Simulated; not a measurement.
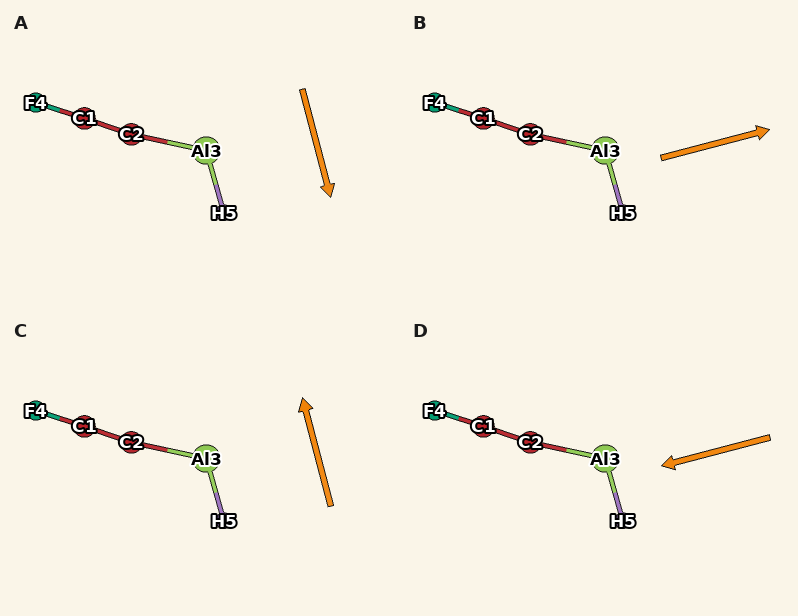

The same molecule four times, each with an arrow. Charge 0, doublet. Computed geometry: PBE-D4/def2-SVP optimisation. No frequency run is at hand to confirm it as a minimum. Properties computed with UKS PBE-D4/def2-SVP.

**Which arrow points along the dipole moment, from the negative to the positive end?**

C. The dipole moment is 0.55 D; it points from the side of H5 to the side of F4 (the outermost atoms at the two ends).

Time and hardware: the run behind this (5 atoms in its input) took 16 s of wall time on 2 threads of Arm Neoverse V1. The host was shared, so the time is rough. The program was a development build.
